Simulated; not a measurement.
# Li + LiF (Li₂F) radical: an exchange reaction of three atoms

Aim: map the energy of Li + LiF (the system Li + FLi), spin multiplicity 2 over two coordinates, and find its wells, ridges and stiffness.

Computed with an electronic-structure code. Level: UKS PBE0-D4/def2-SVPD.

## Step 1: Reference: Li radical by itself

Input file input.yaml:

```yaml
crystal:
  periodic: [false, false, false]
  atoms:
    - { symbol: Li, position_ang: [0.0, 0.0, 0.0] }
magnetization:
  spin_polarized: true
  initial_magnetization: 1
basis:
  gaussian: { orbitals: def2-SVPD }
hamiltonian:
  xc: pbe0
```

The run is started by

```console
$ dft run input.yaml --threads 1 --pin off --max-ram 2560MiB --backend cpu --events-out ev --progress --plain --runs-dir out
```

The program printed:

```text
Warning: RAYON_NUM_THREADS=1 ignored (pool sized by the plan → 1); use --threads N
Engine: dft, x86_64-unknown-linux-gnu
Functional definition: PBE0
  parameter a = 0.25
  parameter kappa = 0.804
  parameter beta = 0.06672455060314922
  exchange = (1 - a)*pbe_x(kappa = kappa, mu = beta*pi^2/3) + a*exact_x
  correlation = pbe_c(beta = beta)
50 factors; integrals over basis functions are off by at most 2.4e-5 eV
mean field evaluation 1: about -202.9758 eV, gradient 3.2e-1 eV
mean field evaluation 2: about -202.9757 eV, gradient 3.2e-1 eV
mean field evaluation 4: about -202.9811 eV, gradient 6.2e-2 eV
mean field evaluation 8: about -202.9813 eV, gradient 4.0e-6 eV
mean field -202.98131957 eV, -7.4594259085 hartree, gradient 4.0e-6 eV, S^2 0.750000; 0 other end points of the search recorded, 0 dependent functions left out
reference -202.98134994 eV, -7.4594270246 hartree; 2, 1 occupied and 10, 11 virtual orbitals, 50 factors
Total energy: -202.98134994 eV, -7.4594270246 hartree
```

It took 0.15 s on 1 thread of INTEL XEON PLATINUM 8581C at 2.10GHz (Emerald Rapids), shared host; peak memory 0.086 GiB.

## Step 2: The part LiF alone

Input file input.yaml:

```yaml
crystal:
  periodic: [false, false, false]
  atoms:
    - { symbol: Li, position_ang: [0.0, 0.0, 0.0] }
    - { symbol: F, position_ang: [1.88, 0.0, 0.0] }
basis:
  gaussian: { orbitals: def2-SVPD }
hamiltonian:
  xc: pbe0
  dispersion: d4
output:
  forces: true
relax:
  f_tol: 0.003
  max_steps: 120
```

The run is started by

```console
$ dft run input.yaml --threads 1 --pin off --max-ram 2560MiB --backend cpu --events-out ev --progress --plain --runs-dir out
```

The program printed, shortened:

```text
Warning: RAYON_NUM_THREADS=1 ignored (pool sized by the plan → 1); use --threads N
[...]
[... 1 set-up line as earlier in the session ...]
[...]
414 factors; integrals over basis functions are off by at most 3.2e-4 eV
[...]
mean field -2917.55875519 eV, -107.2183066609 hartree, gradient 2.0e-5 eV, S^2 0.000000; 0 other end points of the search recorded, 0 dependent functions left out
[...]
reference -2917.55877477 eV, -107.2183073806 hartree; 6, 6 occupied and 29, 29 virtual orbitals, 414 factors
relax step   1: F+E_penalty+E_count = -2917.56429371 eV  Δ(F+E_penalty+E_count) = +0.000e0 eV  max|allowed force component| = 2.309e0 eV/Å  Δτ_max = 0.0000 Å  (21 SCF iters, accepted)
[...]
relax step   4: F+E_penalty+E_count = -2918.00763920 eV  Δ(F+E_penalty+E_count) = -5.771e-2 eV  max|allowed force component| = 2.119e-2 eV/Å  Δτ_max = 0.0411 Å  (20 SCF iters, accepted)
[...]
relax step   5: F+E_penalty+E_count = -2918.00765378 eV  Δ(F+E_penalty+E_count) = -1.458e-5 eV  max|allowed force component| = 1.911e-3 eV/Å  Δτ_max = 0.0006 Å  (16 SCF iters, accepted)
414 factors; integrals over basis functions are off by at most 2.6e-4 eV
mean field -2918.00209798 eV, -107.2345992078 hartree, gradient 8.8e-6 eV, S^2 0.000000; 1 other end points of the search recorded, 0 dependent functions left out
[...]
reference -2918.00211907 eV, -107.2345999828 hartree; 6, 6 occupied and 29, 29 virtual orbitals, 414 factors
Total energy: -2918.00767487 eV, -107.2348041549 hartree
Atom 0 at     0.151508    -0.000000    -0.000000 Å, force     0.001911    -0.000000     0.000000 eV/Å
Atom 1 at     1.728492     0.000000     0.000000 Å, force    -0.001911     0.000000    -0.000000 eV/Å
Dipole moment:    -1.318632    -0.000000    -0.000000 e Å
```

It took 2 s on 1 thread of INTEL XEON PLATINUM 8581C at 2.10GHz (Emerald Rapids), shared host; peak memory 0.1 GiB.

Step by step:

| step | energy from step 1 (eV) | largest force component (eV/Å) |
| --- | --- | --- |
| 1 | 0.0000 | 2.3094 |
| 2 | -0.3476 | 1.4021 |
| 3 | -0.3856 | 1.5351 |
| 4 | -0.4433 | 0.0212 |
| 5 | -0.4434 | 0.0019 |

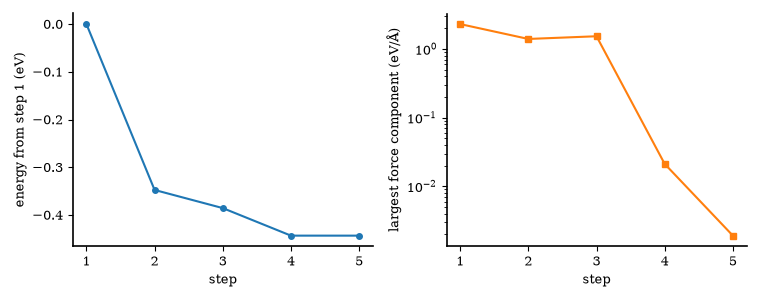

Energy and largest force along the relaxation.

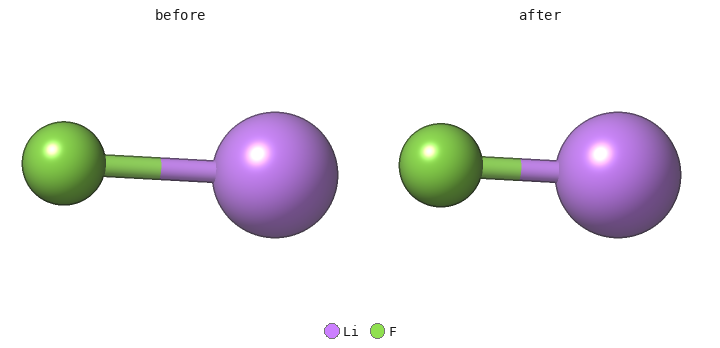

Before and after, at one scale.

The bond:

| bond | before (Å) | after (Å) | change (Å) |
| --- | --- | --- | --- |
| Li1–F2 | 1.880 | 1.577 | -0.303 |

## Step 3: Setting up the map

The axes are (1) distance Li1–Li2: 17 values from 2.048 to 4.048 Å; (2) distance Li2–F3: 17 values from 1.504 to 3.504 Å.

Nothing else is relaxed (the angle Li1–Li2–F3 is fixed at 180 degrees). Energies count from Li far from the relaxed LiF (each part in its own basis). Points are written as (first, second).

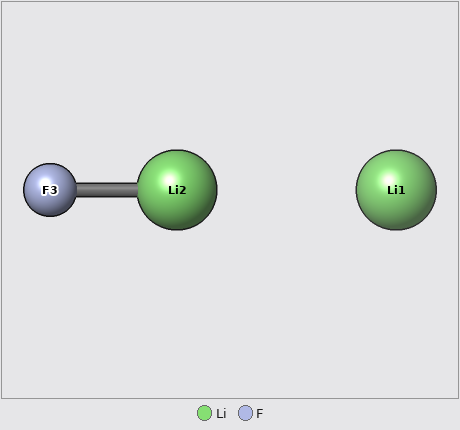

The geometry at (2.995 Å, 1.731 Å).

Of the runs on the grid, 3 are shown in the steps below; the others differ only in the two coordinates.

## Step 4: Grid point (2.995 Å, 1.731 Å)

Input file input.yaml:

```yaml
crystal:
  periodic: [false, false, false]
  atoms:
    - { symbol: Li, position_ang: [-2.995, 0.0, 0.0] }
    - { symbol: Li, position_ang: [0.0, 0.0, 0.0] }
    - { symbol: F, position_ang: [1.731, 0.0, 0.0] }
magnetization:
  spin_polarized: true
  initial_magnetization: 1
basis:
  gaussian: { orbitals: def2-SVPD }
hamiltonian:
  xc: pbe0
  dispersion: d4
output:
  forces: true
```

The run is started by

```console
$ dft run input.yaml --threads 1 --pin off --max-ram 2560MiB --backend cpu --events-out ev --progress --plain --runs-dir out
```

The program printed, shortened:

```text
Warning: RAYON_NUM_THREADS=1 ignored (pool sized by the plan → 1); use --threads N
[...]
[... 1 set-up line as earlier in the session ...]
[...]
555 factors; integrals over basis functions are off by at most 3.0e-4 eV
[...]
mean field -3121.05212056 eV, -114.6965499056 hartree, gradient 5.0e-6 eV, S^2 0.750070; 0 other end points of the search recorded, 0 dependent functions left out
[...]
reference -3121.05216684 eV, -114.6965516064 hartree; 8, 7 occupied and 39, 40 virtual orbitals, 555 factors
Total energy: -3121.06326495 eV, -114.6969594543 hartree
Atom 0 at    -2.995000     0.000000     0.000000 Å, force    -0.189756    -0.000000     0.000000 eV/Å
Atom 1 at     0.000000     0.000000     0.000000 Å, force     1.552102     0.000000    -0.000000 eV/Å
Atom 2 at     1.731000     0.000000     0.000000 Å, force    -1.362346    -0.000000     0.000000 eV/Å
Dipole moment:    -2.345874     0.000000    -0.000000 e Å
```

It took 0.99 s on 1 thread of INTEL XEON PLATINUM 8581C at 2.10GHz (Emerald Rapids), shared host; peak memory 0.13 GiB.

That is −1.7 kcal/mol from the zero.

## Step 5: The run at (2.275 Å, 2.880 Å)

Input file input.yaml:

```yaml
crystal:
  periodic: [false, false, false]
  atoms:
    - { symbol: Li, position_ang: [-2.275, 0.0, 0.0] }
    - { symbol: Li, position_ang: [0.0, 0.0, 0.0] }
    - { symbol: F, position_ang: [2.88, 0.0, 0.0] }
magnetization:
  spin_polarized: true
  initial_magnetization: 1
basis:
  gaussian: { orbitals: def2-SVPD }
hamiltonian:
  xc: pbe0
  dispersion: d4
output:
  forces: true
```

The run is started by

```console
$ dft run input.yaml --threads 1 --pin off --max-ram 2560MiB --backend cpu --events-out ev --progress --plain --runs-dir out
```

The program printed, shortened:

```text
Warning: RAYON_NUM_THREADS=1 ignored (pool sized by the plan → 1); use --threads N
[...]
[... 1 set-up line as earlier in the session ...]
[...]
555 factors; integrals over basis functions are off by at most 2.8e-4 eV
[...]
mean field -3118.26064321 eV, -114.5939650050 hartree, gradient 1.5e-5 eV, S^2 0.750769; 8 other end points of the search recorded, 0 dependent functions left out
[...]
reference -3118.26068008 eV, -114.5939663598 hartree; 8, 7 occupied and 39, 40 virtual orbitals, 555 factors
Total energy: -3118.27058093 eV, -114.5943302095 hartree
Atom 0 at    -2.275000     0.000000     0.000000 Å, force    -1.496740     0.000000     0.000000 eV/Å
Atom 1 at     0.000000     0.000000     0.000000 Å, force     3.096774    -0.000000    -0.000000 eV/Å
Atom 2 at     2.880000     0.000000     0.000000 Å, force    -1.600035     0.000000     0.000000 eV/Å
Dipole moment:    -3.464980     0.000000     0.000000 e Å
```

Wall time 2.4 s (1 thread of INTEL XEON PLATINUM 8581C at 2.10GHz (Emerald Rapids), shared host); peak memory 0.13 GiB.

Energy on the map's scale: 63 kcal/mol.

## Step 6: Point (3.424 Å, 1.558 Å)

Input file input.yaml:

```yaml
crystal:
  periodic: [false, false, false]
  atoms:
    - { symbol: Li, position_ang: [-3.424, 0.0, 0.0] }
    - { symbol: Li, position_ang: [0.0, 0.0, 0.0] }
    - { symbol: F, position_ang: [1.558, 0.0, 0.0] }
magnetization:
  spin_polarized: true
  initial_magnetization: 1
basis:
  gaussian: { orbitals: def2-SVPD }
hamiltonian:
  xc: pbe0
  dispersion: d4
output:
  forces: true
```

The run is started by

```console
$ dft run input.yaml --threads 1 --pin off --max-ram 2560MiB --backend cpu --events-out ev --progress --plain --runs-dir out
```

The program printed, shortened:

```text
Warning: RAYON_NUM_THREADS=1 ignored (pool sized by the plan → 1); use --threads N
[...]
[... 1 set-up line as earlier in the session ...]
[...]
555 factors; integrals over basis functions are off by at most 2.5e-4 eV
[...]
mean field -3121.17449764 eV, -114.7010471802 hartree, gradient 4.1e-5 eV, S^2 0.750027; 0 other end points of the search recorded, 0 dependent functions left out
[...]
reference -3121.17454249 eV, -114.7010488285 hartree; 8, 7 occupied and 39, 40 virtual orbitals, 555 factors
Total energy: -3121.20654719 eV, -114.7022249794 hartree
Atom 0 at    -3.424000     0.000000     0.000000 Å, force    -0.000489    -0.000000    -0.000000 eV/Å
Atom 1 at     0.000000     0.000000     0.000000 Å, force    -0.522832     0.000000     0.000000 eV/Å
Atom 2 at     1.558000     0.000000     0.000000 Å, force     0.523321    -0.000000    -0.000000 eV/Å
Dipole moment:    -2.123581    -0.000000     0.000000 e Å
```

Run time: 1.1 s. Hardware: 1 thread of INTEL XEON PLATINUM 8581C at 2.10GHz (Emerald Rapids), shared host; peak memory 0.12 GiB.

That is −5 kcal/mol from the zero.

## Step 7: The map

289 points were computed. Energies in kcal/mol, from Li far from the relaxed LiF (each part in its own basis); the table lists every other line.

```tsv
distance Li2–F3 (Å) ↓, distance Li1–Li2 (Å) →	2.048	2.182	2.378	2.607	2.860	3.134	3.424	3.729	4.048
3.504	90	84	77	73	70	69	68	69	71
3.185	83	76	70	65	62	61	59	60	62
2.880	73	66	60	55	52	51	49	50	52
2.590	61	54	48	43	40	39	38	38	40
2.316	48	41	35	30	27	26	26	26	28
2.063	34	28	21	17	14	13	13	13	15
1.834	22	16	10	6	3	2	1	2	3
1.638	16	10	4	0	−3	−4	−5	−5	−4
1.504	16	11	5	1	−2	−3	−4	−4	−3
```

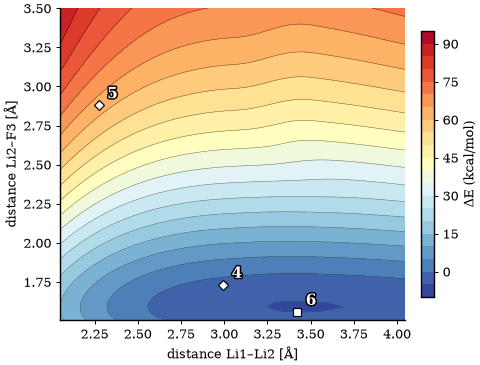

The map; numbers mark the steps of this session that print a point's run. The picture shows filled contours.

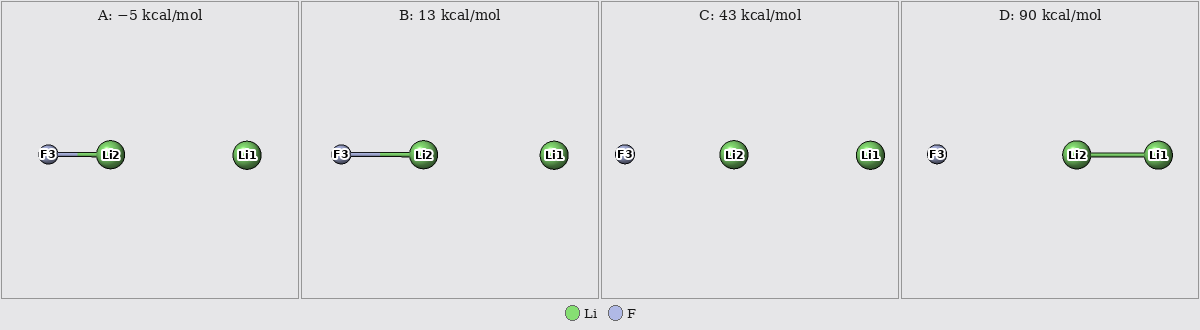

Structures on the grid, at one scale: A at (3.424 Å, 1.558 Å); B at (3.277 Å, 2.063 Å); C at (3.424 Å, 2.733 Å); D at (2.048 Å, 3.504 Å).

The largest force on an atom (eV/Å) at each point:

```tsv
distance Li2–F3 (Å) ↓, distance Li1–Li2 (Å) →	2.048	2.182	2.378	2.607	2.860	3.134	3.424	3.729	4.048
3.504	3.31	2.69	2.01	1.49	1.15	1.10	1.02	1.08	1.11
3.185	3.68	3.06	2.41	1.91	1.57	1.50	1.32	1.34	1.36
2.880	4.05	3.44	2.78	2.25	1.87	1.76	1.62	1.63	1.65
2.590	4.36	3.75	3.08	2.56	2.19	2.00	1.89	1.88	1.94
2.316	4.60	4.00	3.35	2.84	2.48	2.29	2.14	1.97	2.01
2.063	4.65	4.06	3.41	2.91	2.57	2.40	2.31	2.32	2.35
1.834	4.19	3.61	2.99	2.51	2.18	2.02	1.92	1.95	1.99
1.638	2.82	2.26	1.65	1.18	0.85	0.69	0.58	0.61	0.65
1.504	2.02	1.54	1.52	1.57	1.59	1.59	1.57	1.61	1.62
```

## Step 8: Outcome

| quantity | value |
| --- | --- |
| lowest point | (3.424 Å, 1.558 Å), −5 kcal/mol |
| highest computed point | (2.048 Å, 3.504 Å), 95 kcal/mol above the lowest |
| largest force on an atom (eV/Å) | 0.52 at (3.424 Å, 1.558 Å) to 4.67 at (2.048 Å, 2.187 Å); 0.52 at the lowest point |
| time for the whole task | 8.4 min on 1 thread, shared host |

The lowest computed point is at (3.424 Å, 1.558 Å), −5 kcal/mol from Li far from the relaxed LiF (each part in its own basis). The highest computed point, (2.048 Å, 3.504 Å), lies 95 kcal/mol above the lowest.
